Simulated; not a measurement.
## Scatterers in a linear Tc chain

Which defect blocks the current most, and in which spin?

Main program and level: unnamed code; DFT PBE, plane waves, PAW; relaxation of a chain's period, in the first sound run; inputs show where later runs differ.

## (1) Set-up

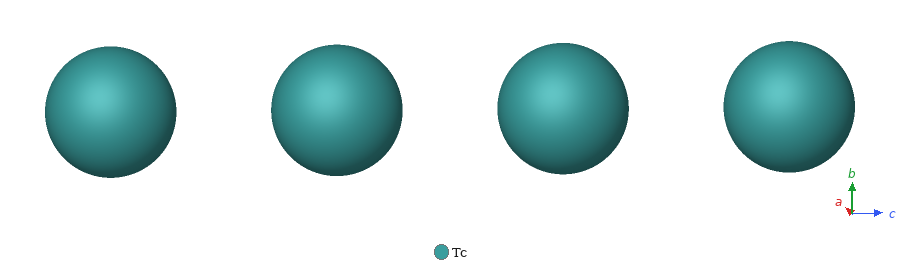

Start, viewed from the side, with the c axis across the page; technetium teal. 1×1×3 cells are drawn. Some periodic images of atoms are drawn too.

The cell holds 1 atom: 1 Tc. Its edges and angles: a = 7.500 Å, b = 7.500 Å, c = 2.734 Å, α = 90.0°, β = 90.0°, γ = 90.0°. Vacuum lies along a and b. The structure's axis is c.

## (2) Relaxation of atoms and period

Band widths follow the bond lengths, so the chain is relaxed first. The atoms and the third cell vector are free; the box across stays fixed as vacuum. Moments are seeded so that a magnetic state can form if it lies lower. A Fermi-Dirac smearing is set since the result may be a metal. The pressure printed is a third of the stress's trace over the whole box, vacuum included; only the stress along the axis is relaxed.

input.yaml reads:

```yaml
crystal:
  lattice:
    - [7.5, 0.0, 0.0]
    - [0.0, 7.5, 0.0]
    - [0.0, 0.0, 2.7342]
  atoms:
    - { symbol: Tc, position: [0.5, 0.5, 0.0], spin: 2.0 }
magnetization:
  spin_polarized: true
kpoints:
  mp_grid: { grid: [1, 1, 30] }
scf:
  occupations: { method: fermi_dirac, width: 0.05 }
hamiltonian:
  xc: pbe
relax:
  cell: { fix: [a, b, alpha, beta, gamma] }
  max_steps: 60
```

Started as:

```sh
> dft run input.yaml --threads 4 --pin off --max-ram 8192MiB --backend cpu --events-out ev --progress --plain --runs-dir out
```

Numbers of over 12 decimals in the logs are rounded to 6 here.

Log:

```text
Engine: dft, aarch64-unknown-linux-gnu
Pseudopotentials: kind: paw
Pseudopotential: Tc, paw, valence charge 15, recommended cutoff 500 eV (normal), Tc.paw
Functional definition: PBE
  parameter kappa = 0.804
  parameter beta = 0.066725
  exchange = pbe_x(kappa = kappa, mu = beta*pi^2/3)
  correlation = pbe_c(beta = beta)
Crystal: 1 atoms, lattice volume = 153.799 Å³
Basis set: ecut = 500 eV, 3865 PW (Γ), exchange–correlation on 120×120×40 points (8 copies of the dense FFT grid, shifted against one another)
Bands: 13, of which v1, the nominal top of the filled ones, is band 8 counted from 1 (7 counted from 0)
Symmetry: 16 space group operations
Space group: P4/mmm (ITA 123), of the structure as read, at distance tolerance 5.4e-5 Å
Magnetic group: BNS 123.339 (UNI 999), of the structure as read, at distance tolerance 5.4e-5 Å
k-points: 16 of 30
Non-local potential: Tc, projectors of the file, l = 0: 3, l = 1: 3, l = 2: 2, l = 3: 2
PAW form: soft (Blöchl's): semilocal exchange-correlation on the pseudo side does not see the compensation charge
PAW one-centre angular grid: Tc, 590 points (default); XC on 64 Gauss nodes
Initial density: superposition of atomic densities (neutral atoms: chi_scale 0, normalization atom)
Starting moments: Σ|m| = 2 μB on 1 of 1 site
Initial wavefunctions: pseudopotential atomic-orbital guess
Functional: x = pbe(κ = 0.804, μ = 0.219515), c = pbe(β = 0.066725)
SCF iter   1: F=—  HF=-5392.503213 eV  |F-HF|=—  |Δ(HF+E_count)|=         —  Δρ=1.87e-2 (↑1.80e-2 ↓1.87e-2)  dr2=1.32e0  dr2_m=3.32e-1  M=2.543 μB ∫|m|=2.543 μB  β_m=0.30  ethr=3.10e-3  ⟨swp⟩=5.4  Hψ=2221  notcnv=0
Mixer restart at iter 1: flushing history
preconditioner: auto → LDOS  [metal: Δε(μ)=0.048 eV  Ē_g=4.677 eV  σ=0.050 eV  W_gap=0.23  n_scr=12 (ndim 8)  ℏωp=7.9 eV  f_vac=0.616  D(μ)=4.49/eV (n_scr^D=20)]
spin=Collinear: LDOS preconditioning applied to the charge; magnetization (m = ρ↑ − ρ↓) channel mixes plain (no charge-response kernel on spin).
SCF iter   2: F=—  HF=-5392.638199 eV  |F-HF|=—  |Δ(HF+E_count)|=   1.35e-1  Δρ=1.34e-2 (↑1.32e-2 ↓1.34e-2)  dr2=6.84e-1  dr2_m=1.81e-1  M=2.677 μB ∫|m|=2.677 μB  β_m=0.65  ethr=3.10e-3  ⟨swp⟩=2.2  Hψ=845  notcnv=0  defer=2
SCF iter   3: F=—  HF=-5392.862804 eV  |F-HF|=—  |Δ(HF+E_count)|=   2.25e-1  Δρ=5.85e-3 (↑5.85e-3 ↓5.17e-3)  dr2=5.83e-2  dr2_m=3.42e-2  M=3.222 μB ∫|m|=3.222 μB  β_m=0.82  ethr=3.10e-3  ⟨swp⟩=3.1  Hψ=814  notcnv=0  defer=2
SCF iter   4: F=—  HF=-5392.981333 eV  |F-HF|=—  |Δ(HF+E_count)|=         —  Δρ=4.99e-3 (↑4.99e-3 ↓4.05e-3)  dr2=1.52e-2  dr2_m=2.53e-2  M=3.696 μB ∫|m|=3.696 μB  β_m=0.82  ethr=3.88e-4  ⟨swp⟩=3.2  Hψ=1046  notcnv=0  defer=4
Mixer restart at iter 4: flushing history
SCF iter   5: F=—  HF=-5392.981420 eV  |F-HF|=—  |Δ(HF+E_count)|=   8.69e-5  Δρ=1.87e-3 (↑1.87e-3 ↓1.24e-3)  dr2=2.52e-3  dr2_m=3.16e-3  M=3.744 μB ∫|m|=3.744 μB  β_m=0.91  ethr=1.02e-4  ⟨swp⟩=2.1  Hψ=765  notcnv=0  defer=5
SCF iter   6: F=—  HF=-5392.981896 eV  |F-HF|=—  |Δ(HF+E_count)|=   4.76e-4  Δρ=5.56e-4 (↑5.56e-4 ↓2.54e-4)  dr2=6.67e-4  dr2_m=1.64e-4  M=3.787 μB ∫|m|=3.787 μB  β_m=0.91  ethr=1.68e-5  ⟨swp⟩=2.5  Hψ=721  notcnv=0  defer=5
SCF iter   7: F=—  HF=-5392.981859 eV  |F-HF|=—  |Δ(HF+E_count)|=   3.69e-5  Δρ=1.41e-4 (↑1.41e-4 ↓1.24e-4)  dr2=2.55e-5  dr2_m=1.62e-5  M=3.790 μB ∫|m|=3.790 μB  β_m=0.95  ethr=4.45e-6  ⟨swp⟩=2.6  Hψ=770  notcnv=0  defer=5
SCF iter   8: F=—  HF=-5392.981872 eV  |F-HF|=—  |Δ(HF+E_count)|=   1.33e-5  Δρ=3.01e-5 (↑2.63e-5 ↓3.01e-5)  dr2=3.32e-6  dr2_m=9.36e-8  M=3.790 μB ∫|m|=3.790 μB  β_m=0.96  ethr=1.70e-7  ⟨swp⟩=2.5  Hψ=771  notcnv=0  defer=5
SCF iter   9: F=—  HF=-5392.981874 eV  |F-HF|=—  |Δ(HF+E_count)|=   1.68e-6  Δρ=4.33e-6 (↑4.33e-6 ↓4.16e-6)  dr2=9.05e-8  dr2_m=1.93e-9  M=3.790 μB ∫|m|=3.790 μB  β_m=0.98  ethr=2.21e-8  ⟨swp⟩=2.2  Hψ=666  notcnv=0  defer=5
SCF iter  10: F=-5392.981874 eV  HF=-5392.981874 eV  |F-HF|=5.59e-9  |Δ(HF+E_count)|=   7.83e-8  Δρ=8.30e-7 (↑8.30e-7 ↓7.34e-7)  dr2=1.02e-9  dr2_m=3.45e-10  M=3.790 μB ∫|m|=3.790 μB  ethr=6.04e-10  ⟨swp⟩=2.2  Hψ=1354  notcnv=0
SCF 1 converged in 10 iterations: F = -5392.981874 eV  dr2 = 1.02e-9
  greatest PAW one-centre occupation: 0.989 electrons in one spin orbital (limit 2), on the Tc atom at site 0 (counted from 0), in its partial waves of l = 0
relax step   1: F+E_penalty+E_count = -5392.98187421 eV  Δ(F+E_penalty+E_count) = +0.000e0 eV  max|allowed force component| = 0.000e0 eV/Å  Δτ_max = 0.0000 Å  P = -1.375 GPa  Ω = 153.799 Å³  fix = [a, b, alpha, beta, gamma]  reactions: a -0.162, b -0.162 GPa  (10 SCF iters, dr2 threshold 1.00e-7 eV, accepted)
Crystal: 1 atoms, lattice volume = 146.301 Å³
Basis set: ecut = 500 eV, 3745 PW (Γ), exchange–correlation on 120×120×40 points (8 copies of the dense FFT grid, shifted against one another)
Initial density: handed on by an earlier stage of this run
Starting moments: Σ|m| = 2 μB on 1 of 1 site; this step starts from the density that it was given
Initial wavefunctions: those handed on with the density
iter 1 solved again at ethr=9.85e-5 eV; its pass at ethr=3.10e-3 eV (dr2=1.48e-2 eV) is discarded
SCF iter   1: F=—  HF=-5393.183452 eV  |F-HF|=—  |Δ(HF+E_count)|=         —  Δρ=6.93e-3 (↑6.93e-3 ↓4.85e-3)  dr2=1.56e-2  dr2_m=4.16e-2  M=3.401 μB ∫|m|=3.401 μB  β_m=0.30  ethr=9.85e-5  ⟨swp⟩=1.0  Hψ=2904  notcnv=0
preconditioner: auto → LDOS  [metal: Δε(μ)=0.011 eV  Ē_g=5.028 eV  σ=0.050 eV  W_gap=0.05  n_scr=12 (ndim 8)  ℏωp=8.1 eV  f_vac=0.658  D(μ)=2.48/eV (n_scr^D=12)]
spin=Collinear: LDOS preconditioning applied to the charge; magnetization (m = ρ↑ − ρ↓) channel mixes plain (no charge-response kernel on spin).
SCF iter   2: F=—  HF=-5393.175071 eV  |F-HF|=—  |Δ(HF+E_count)|=   8.38e-3  Δρ=4.94e-3 (↑4.94e-3 ↓3.61e-3)  dr2=6.89e-3  dr2_m=2.21e-2  M=3.386 μB ∫|m|=3.386 μB  β_m=0.65  ethr=9.85e-5  ⟨swp⟩=2.1  Hψ=530  notcnv=0
SCF iter   3: F=—  HF=-5393.168501 eV  |F-HF|=—  |Δ(HF+E_count)|=   6.57e-3  Δρ=6.81e-4 (↑6.81e-4 ↓5.22e-4)  dr2=1.74e-4  dr2_m=4.15e-4  M=3.321 μB ∫|m|=3.322 μB  β_m=0.76  ethr=4.59e-5  ⟨swp⟩=2.5  Hψ=811  notcnv=0
SCF iter   4: F=—  HF=-5393.168884 eV  |F-HF|=—  |Δ(HF+E_count)|=   3.82e-4  Δρ=1.62e-4 (↑1.62e-4 ↓1.30e-4)  dr2=2.03e-5  dr2_m=2.11e-5  M=3.300 μB ∫|m|=3.300 μB  β_m=0.88  ethr=1.16e-6  ⟨swp⟩=2.8  Hψ=818  notcnv=0
SCF iter   5: F=—  HF=-5393.168969 eV  |F-HF|=—  |Δ(HF+E_count)|=   8.49e-5  Δρ=4.19e-5 (↑4.19e-5 ↓2.56e-5)  dr2=3.10e-6  dr2_m=1.35e-6  M=3.287 μB ∫|m|=3.287 μB  β_m=0.94  ethr=1.35e-7  ⟨swp⟩=2.4  Hψ=749  notcnv=0
[...]
relax step   5: F+E_penalty+E_count = -5393.75779309 eV  Δ(F+E_penalty+E_count) = -1.870e-1 eV  max|allowed force component| = 0.000e0 eV/Å  Δτ_max = 0.0000 Å  P = -0.800 GPa  Ω = 123.808 Å³  energy of the carried Pulay correction = +2.620e-4 eV  fix = [a, b, alpha, beta, gamma]  reactions: a -0.237, b -0.237 GPa  (12 SCF iters, dr2 threshold 1.00e-7 eV, accepted)
[...]
relax step   6: F+E_penalty+E_count = -5393.64257566 eV  Δ(F+E_penalty+E_count) = +1.152e-1 eV  max|allowed force component| = 0.000e0 eV/Å  Δτ_max = 0.0000 Å  P = +2.434 GPa  Ω = 116.450 Å³  energy of the carried Pulay correction = +3.301e-4 eV  fix = [a, b, alpha, beta, gamma]  (8 SCF iters, dr2 threshold 1.00e-7 eV, rejected (line search))
[...]
relax step   7: F+E_penalty+E_count = -5393.76848674 eV  Δ(F+E_penalty+E_count) = -1.069e-2 eV  max|allowed force component| = 0.000e0 eV/Å  Δτ_max = 0.0000 Å  P = -0.287 GPa  Ω = 122.347 Å³  energy of the carried Pulay correction = +2.753e-4 eV  fix = [a, b, alpha, beta, gamma]  reactions: a -0.239, b -0.239 GPa  (10 SCF iters, accepted)
[...]
relax step   8: F+E_penalty+E_count = -5393.76889712 eV  Δ(F+E_penalty+E_count) = -4.104e-4 eV  max|allowed force component| = 0.000e0 eV/Å  Δτ_max = 0.0000 Å  P = -0.150 GPa  Ω = 121.983 Å³  energy of the carried Pulay correction = +2.787e-4 eV  fix = [a, b, alpha, beta, gamma]  reactions: a -0.239, b -0.239 GPa  (7 SCF iters, dr2 threshold 1.00e-7 eV, accepted)
Basis set: ecut = 500 eV, 3055 PW (Γ), exchange–correlation on 120×120×32 points (8 copies of the dense FFT grid, shifted against one another)
Initial wavefunctions: pseudopotential atomic-orbital guess (no wavefunctions were taken with the density)
iter 1 solved again at ethr=1.52e-7 eV; its pass at ethr=3.10e-3 eV (dr2=2.29e-5 eV) is discarded
SCF iter   1: F=—  HF=-5393.768488 eV  |F-HF|=—  |Δ(HF+E_count)|=         —  Δρ=5.55e-5 (↑5.54e-5 ↓5.55e-5)  dr2=3.67e-6  dr2_m=1.28e-11  M=0.000 μB ∫|m|=0.000 μB  β_m=0.65  ethr=1.52e-7  ⟨swp⟩=3.6  Hψ=3640  notcnv=0
preconditioner: auto → Resta (q_TF=auto, 1.924 Å⁻¹)  ε∞=2.9  [insulator: Δε(μ)=0.217 eV  Ē_g=6.377 eV  σ=0.050 eV  W_gap=0.73  n_scr=20 (ndim 8)  ℏωp=8.9 eV  f_vac=0.660  D(μ)=1.50/eV (n_scr^D=8)  ε∞_Penn≈2.9  vacuum switching on, ρ_ref=2.9e-3 e/Å³]
spin=Collinear: Resta preconditioning applied to the charge; magnetization (m = ρ↑ − ρ↓) channel mixes plain (no charge-response kernel on spin).
SCF iter   2: F=—  HF=-5393.768491 eV  |F-HF|=—  |Δ(HF+E_count)|=   2.98e-6  Δρ=2.11e-5 (↑2.11e-5 ↓2.10e-5)  dr2=5.03e-7  dr2_m=6.50e-12  M=0.000 μB ∫|m|=0.000 μB  β_m=0.45  ethr=2.44e-8  ⟨swp⟩=2.9  Hψ=664  notcnv=0
SCF iter   3: F=—  HF=-5393.768493 eV  |F-HF|=—  |Δ(HF+E_count)|=   2.25e-6  Δρ=1.43e-5 (↑1.43e-5 ↓1.43e-5)  dr2=1.94e-7  dr2_m=4.51e-12  M=0.000 μB ∫|m|=0.000 μB  β_m=0.72  ethr=3.36e-9  ⟨swp⟩=2.4  Hψ=572  notcnv=0
SCF iter   4: F=—  HF=-5393.768496 eV  |F-HF|=—  |Δ(HF+E_count)|=   2.50e-6  Δρ=3.99e-6 (↑3.99e-6 ↓3.95e-6)  dr2=9.53e-8  dr2_m=1.15e-12  M=0.000 μB ∫|m|=0.000 μB  β_m=0.86  ethr=1.29e-9  ⟨swp⟩=2.7  Hψ=649  notcnv=0
SCF iter   5: F=—  HF=-5393.768496 eV  |F-HF|=—  |Δ(HF+E_count)|=   3.08e-7  Δρ=7.29e-7 (↑7.22e-7 ↓7.29e-7)  dr2=2.77e-9  dr2_m=1.71e-13  M=0.000 μB ∫|m|=0.000 μB  β_m=0.93  ethr=6.36e-10  ⟨swp⟩=2.1  Hψ=632  notcnv=0
SCF iter   6: F=—  HF=-5393.768496 eV  |F-HF|=—  |Δ(HF+E_count)|=   1.21e-8  Δρ=1.03e-7 (↑9.95e-8 ↓1.03e-7)  dr2=5.34e-11  dr2_m=1.70e-14  M=0.000 μB ∫|m|=0.000 μB  β_m=0.97  ethr=1.85e-11  ⟨swp⟩=2.0  Hψ=614  notcnv=0
SCF iter   7: F=—  HF=-5393.768496 eV  |F-HF|=—  |Δ(HF+E_count)|=   1.20e-7  Δρ=6.36e-8 (↑6.36e-8 ↓6.36e-8)  dr2=8.00e-12  dr2_m=1.64e-15  M=0.000 μB ∫|m|=0.000 μB  β_m=0.89  ethr=1.00e-12  ⟨swp⟩=2.6  Hψ=662  notcnv=0
SCF iter   8: F=—  HF=-5393.768496 eV  |F-HF|=—  |Δ(HF+E_count)|=  5.46e-12  Δρ=2.55e-8 (↑2.55e-8 ↓2.50e-8)  dr2=1.35e-12  dr2_m=6.13e-16  M=0.000 μB ∫|m|=0.000 μB  β_m=0.95  ethr=1.00e-12  ⟨swp⟩=1.0  Hψ=416  notcnv=0
SCF iter   9: F=-5393.768496 eV  HF=-5393.768496 eV  |F-HF|=9.09e-13  |Δ(HF+E_count)|=  1.18e-11  Δρ=6.07e-9 (↑6.07e-9 ↓5.91e-9)  dr2=2.61e-13  dr2_m=2.53e-17  M=0.000 μB ∫|m|=0.000 μB  ethr=1.00e-12  ⟨swp⟩=4.1  Hψ=1558  notcnv=0
the starting moments were not kept: the SCF closed with an absolute magnetisation of 1.1e-8 μB, where they sum to 2 μB in size (1 site). That is at most 0.1 of that sum. Measured as dr2_m measures the in/out step, that magnetisation stands 5.3e-17 eV from none, at or under the dr2_threshold of 1.0e-11 eV: it is no larger than a step whose dr2_m would equal this threshold.
SCF 9 converged in 9 iterations: F = -5393.768496 eV  dr2 = 2.61e-13
relax step   9: F+E_penalty+E_count = -5393.76849589 eV  Δ(F+E_penalty+E_count) = +4.012e-4 eV  max|allowed force component| = 0.000e0 eV/Å  Δτ_max = 0.0000 Å  P = -0.149 GPa  Ω = 121.983 Å³  fix = [a, b, alpha, beta, gamma]  reactions: a -0.238, b -0.238 GPa  stress off target by 3.04e-2 GPa on what of the cell is left free  SCF on the basis re-selected at this cell (its energy is not comparable with the rows above)  (9 SCF iters)
basis re-selected at this cell: Δ(F+E_penalty+E_count) = +4.012e-4 eV, ΔP = +0.001 GPa vs the last step (what re-selecting the basis moved, of the pressure what is left beyond the Pulay correction that the steps carried, after the strain that the cell walked since its last selection, with what the two solves' SCF thresholds leave and, on support functions, any second-order correction that the steps lacked; it is no measure of the basis error at this ecutwfc). The dense FFT grid was sized anew with the basis: this SCF ran on 60×60×16 points, the steps before it on 60×60×20, so part of this shift can come from that change (see relax.cell in the input reference). [rest of the remark cut]
SCF converged after 9 iterations
Magnetization: 0.0000 μB (7.5000 up, 7.5000 down)
Absolute magnetization: 0.0000 μB (∫|ρ↑−ρ↓|, with the PAW one-centre terms)
Spin contamination: 0.0000 ħ² per cell (⟨S²⟩ above its minimum at these occupations)
Per-site moments (μB) at R_I (Å): [(7.041380372937136e-9, 0.894539)]
Free energy (F): -5393.768496 eV
Harris-Foulkes:  -5393.768496 eV  (|F-HF|=9.09e-13)
Internal energy: -5393.755584 eV  (E = F + TS)
E sigma→0 (E₀):  -5393.762040 eV
Entropy (-TS):   -0.012912 eV (-12.912 meV/atom)
Fermi energy:    -1.607522 eV
--- Per-component energies (eV) ---
  E_band       = -403.009602
  E_kinetic    = 627.336417
  E_local      = -4125.081463  (includes V_loc(G=0)·N_el)
  E_nonlocal   = 286.942948
  E_hartree    = 1609.370681
  E_xc         = -236.427212
  E_vxc        = -290.621785  (∫ρ·V_xc dr)
  E_paw        = -3278.554655  (= ΣΔE_a)
  E_vpaw       = -120.327090  (= ΣTr[D̂ρ^β])
  E_aug_tail   = -0.000029  (compensation charges beyond the density's cutoff)
  E_ewald      = -277.342272
  E_smearing   = -0.012912  (= −TS)
  E_closure    = 0.000000  (closes the sum)
  Σ components = -5393.768496   (vs F -5393.768496, Δ=0.00e0)
--- Forces (eV/Å), atoms counted from 1 ---
  atom   1  Tc     0.00000000    -0.00000000     0.00000000
  max |Σ_I F_I| component: 6.31e-29 eV/Å
--- Stress (GPa, compression-positive) ---
       -0.238345       0.000000       0.000000
        0.000000      -0.238345       0.000000
        0.000000       0.000000       0.030437
  P = ⅓ Tr σ = -0.1488 GPa (-1.488 kbar)
--- Relaxed structure (8 steps of the walk, 7 accepted, 1 SCFs on fresh bases) ---
  F+E_penalty+E_count = -5393.76849589 eV   max|allowed force component| = 0.000e0 eV/Å   (the final SCF, on the basis selected at the relaxed cell)
  cell:  # Å, volume = 121.9826 Å³
    - [7.5, 0.0, 0.0]
    - [0.0, 7.5, 0.0]
    - [0.0, 0.0, 2.168580]
  atoms:
    - { symbol: Tc, position: [0.5, 0.5, 0.0] }
```

It took 15 s on 4 threads of Arm Neoverse V2, shared host; peak memory 0.53 GiB.

Step by step:

```
step  energy less that of the first step (eV)  largest force component (eV/Å)  pressure (GPa)  volume (Å³)
   1                                   0.0000                          0.0000           -1.38       153.80
   2                                  -0.1871                          0.0000           -1.55       146.30
   3                                  -0.4016                          0.0000           -1.65       138.80
   4                                  -0.5889                          0.0000           -1.09       131.31
   5                                  -0.7759                          0.0000           -0.80       123.81
   6                                  -0.6607                          0.0000            2.43       116.45
   7                                  -0.7866                          0.0000           -0.29       122.35
   8                                  -0.7870                          0.0000           -0.15       121.98
  9*                                  -0.7866                          0.0000           -0.15       121.98
```

Relaxation steps marked * repeat the geometry before them on a plane-wave basis chosen anew for their cell, so energy and pressure can jump there. Relaxation step 6 was tried and not accepted.

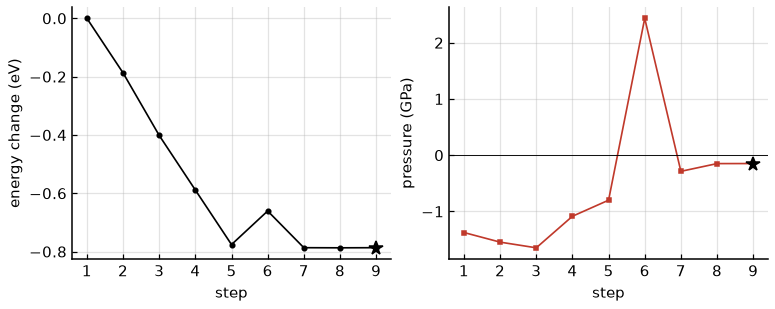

Energy and pressure along the relaxation. Stars mark steps on a basis chosen anew.

```
cell as run  before  after   change
      c (Å)   2.734  2.169  -20.7 %
```

Final coordinates:

```
Tc
1.0
     7.50000    0.00000    0.00000
     0.00000    7.50000    0.00000
     0.00000    0.00000    2.16858
Tc
1
Direct
  0.50000 0.50000 0.00000
```

This step gave:

- energy at zero smearing: -5393.7620 eV
- cell length along the wire: 2.169 Å

The cell's length comes to 2.169 Å with no moment. That is -21 % against the start, more than a small adjustment.

The cell shrank by 20.7 % in its periodic edges.

(Continued in part 2 of 5.)

[Logs are printed without paths, hosts, clocks, repeated set-up lines and the standing remarks that a program may print on its own settings, such as how far it seeks lower states.]

[Hosts, paths, dates, database ids (printed as entryN), source tags and the programs' standing remarks are cut or masked in the printed files.]
